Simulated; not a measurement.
**Bk: atomic calculation**

- system: a free Bk atom in the configuration [Rn] 5f9 7s1 7d1 (high spin).
- method: non-relativistic Kohn-Sham, r2SCAN, spin-polarised, spherical densities, point nucleus (the in-house radial solver)

## Input
```
Z 97
configuration [Rn] 5f9 7s1 7d1
relativity non-relativistic
functional r2scan,r2scan
spin polarised
nucleus point
```

Energies in input and log are in hartree, lengths in bohr.

Hardware: 1 CPU thread, shared host.

## The program's output
```
1s      1   1.0000       -4124.72241089
2s      1   1.0000        -724.35724629
2p      1   3.0000        -701.84236725
3s      1   1.0000        -186.12469969
3p      1   3.0000        -175.00812495
3d      1   5.0000        -154.26250982
4s      1   1.0000         -48.47239828
4p      1   3.0000         -43.21555043
4d      1   5.0000         -33.40736386
4f      1   7.0000         -19.79105677
5s      1   1.0000         -10.72828449
5p      1   3.0000          -8.61923503
5d      1   5.0000          -4.89696894
5f      1   7.0000          -0.59221518
6s      1   1.0000          -1.56146824
6p      1   3.0000          -0.97819648
7s      1   1.0000          -0.20721581
7d      1   1.0000          -0.02583620
1s      2   1.0000       -4124.72220091
2s      2   1.0000        -724.35607586
2p      2   3.0000        -701.84153061
3s      2   1.0000        -186.07647441
3p      2   3.0000        -174.96476387
3d      2   5.0000        -154.23232244
4s      2   1.0000         -48.46595108
4p      2   3.0000         -43.20669777
4d      2   5.0000         -33.39202887
4f      2   7.0000         -19.75889498
5s      2   1.0000         -10.58685063
5p      2   3.0000          -8.47038664
5d      2   5.0000          -4.73541274
5f      2   2.0000          -0.43795907
6s      2   1.0000          -1.47575169
6p      2   3.0000          -0.91485198
7s      2   0.0000          -0.12507231
7d      2   0.0000           0.00018450
Etot -29105.105128952982
Ekin 29099.545461744226
Encl -69050.75478815363
Eh 11321.83806138534
Exc -475.73386392892263
err 2.357900443461947e-06
it 12
```

## Orbitals

| orbital | occupation | energy (eV) | ⟨r⟩ (bohr) | outer maximum (bohr) |
| --- | --- | --- | --- | --- |
| 1s up | 1 | −112239.4 | 0.01559 | 0.0104 |
| 1s down | 1 | −112239.4 | 0.01559 | 0.0104 |
| 2s up | 1 | −19710.8 | 0.06509 | 0.0559 |
| 2s down | 1 | −19710.7 | 0.06509 | 0.0559 |
| 2p up | 3 | −19098.1 | 0.05486 | 0.0433 |
| 2p down | 3 | −19098.1 | 0.05486 | 0.0433 |
| 3s up | 1 | −5064.7 | 0.1613 | 0.150 |
| 3s down | 1 | −5063.4 | 0.1613 | 0.150 |
| 3p up | 3 | −4762.2 | 0.1528 | 0.141 |
| 3p down | 3 | −4761.0 | 0.1528 | 0.141 |
| 3d up | 5 | −4197.7 | 0.1322 | 0.110 |
| 3d down | 5 | −4196.9 | 0.1322 | 0.110 |
| 4s up | 1 | −1319.0 | 0.3404 | 0.326 |
| 4s down | 1 | −1318.8 | 0.3404 | 0.326 |
| 4p up | 3 | −1176.0 | 0.3391 | 0.322 |
| 4p down | 3 | −1175.7 | 0.3391 | 0.322 |
| 4d up | 5 | −909.061 | 0.3336 | 0.309 |
| 4d down | 5 | −908.643 | 0.3336 | 0.309 |
| 4f up | 7 | −538.542 | 0.3167 | 0.260 |
| 4f down | 7 | −537.667 | 0.3167 | 0.260 |
| 5s up | 1 | −291.931 | 0.6960 | 0.662 |
| 5s down | 1 | −288.083 | 0.6941 | 0.661 |
| 5p up | 3 | −234.541 | 0.7224 | 0.680 |
| 5p down | 3 | −230.491 | 0.7202 | 0.678 |
| 5d up | 5 | −133.253 | 0.7933 | 0.722 |
| 5d down | 5 | −128.857 | 0.7912 | 0.720 |
| 6s up | 1 | −42.490 | 1.573 | 1.42 |
| 6s down | 1 | −40.157 | 1.609 | 1.44 |
| 6p up | 3 | −26.618 | 1.773 | 1.56 |
| 6p down | 3 | −24.894 | 1.812 | 1.59 |
| 5f up | 7 | −16.115 | 1.106 | 0.856 |
| 5f down | 2 | −11.917 | 1.137 | 0.855 |
| 7s up | 1 | −5.639 | 4.376 | 3.86 |
| 7d up | 1 | −0.703 | 11.56 | 10.3 |

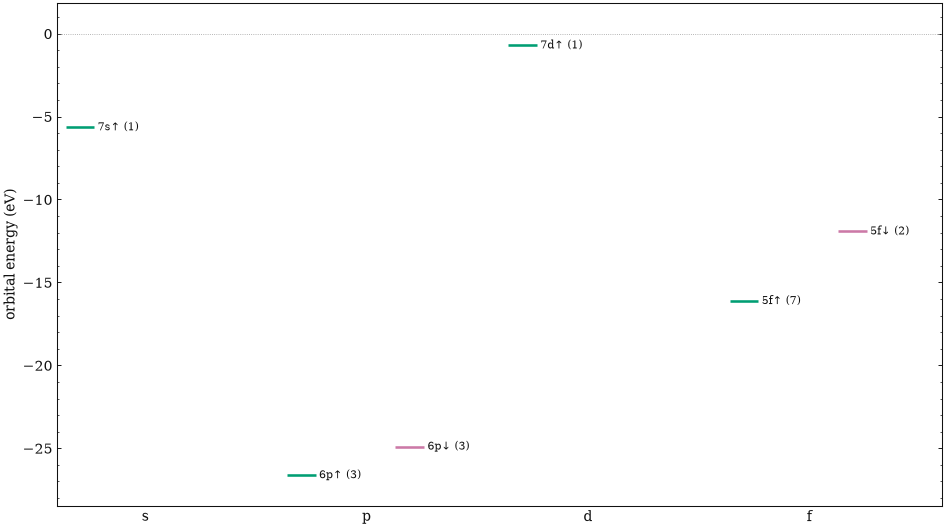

Figure 1. The outer levels are drawn (occupations in brackets, up spins at the left of each column and down spins at the right). The highest occupied level is 7d up at −0.703 eV. From the top down the occupied levels run 7d up (−0.703 eV), 7s up (−5.64 eV), 5f down (−11.9 eV), 5f up (−16.1 eV), 6p down (−24.9 eV), 6p up (−26.6 eV). The largest exchange splitting (down less up) among the shells drawn in both spins is that of 5f, 4.20 eV.

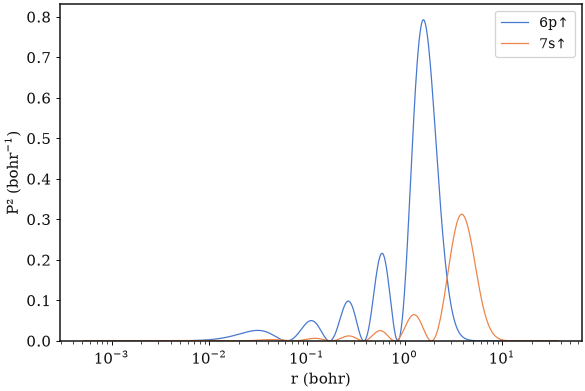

Figure 2. The radial probability densities P² of 6p up and 7s up. 6p up: outer maximum at 1.56 bohr, ⟨r⟩ = 1.77 bohr, 4 nodes, eigenvalue −26.6 eV; 7s up: outer maximum at 3.86 bohr, ⟨r⟩ = 4.38 bohr, 6 nodes, eigenvalue −5.64 eV.

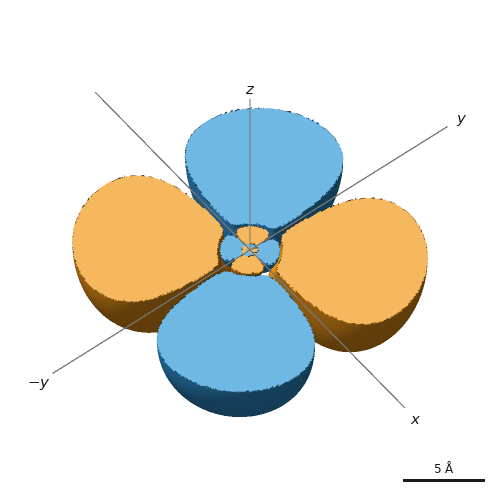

Figure 3. The 7d(xy) orbital of up spin. The surface of constant |ψ| that holds about 95 % of the electron is drawn, orange where ψ is positive and blue where it is negative, with the half in front of the xy plane cut away and the cut face painted. The radial function comes from the spherical calculation and is multiplied by a real spherical harmonic; the overall sign is chosen so that the largest lobe of P(r) is positive. It has the nodal planes xz and yz and 4 radial nodes, at r = 0.148, 0.384, 0.957 and 3.67 bohr; only the outermost can be made out at this scale. The outermost maximum of P² lies at 10.3 bohr, ⟨r⟩ = 11.6 bohr, 90 % of the charge lies within 16.8 bohr, and the eigenvalue is −0.703 eV, with 1 electron in the shell for this spin.

## Key numbers

```
                       quantity                value
                        outcome            converged
                   total energy  −29105.1051 hartree
                 kinetic energy   29099.5455 hartree
        electron–nucleus energy  −69050.7548 hartree
                 Hartree energy   11321.8381 hartree
    exchange–correlation energy  −475.733864 hartree
radius at density 0.001 e/bohr³            4.71 bohr
                 SCF iterations                   12
```

## Remarks

Relativity is left out, which matters for an atom this heavy. This is an excited configuration.

The run behind this took 0.21 s (wall time) on one thread (processor not recorded).
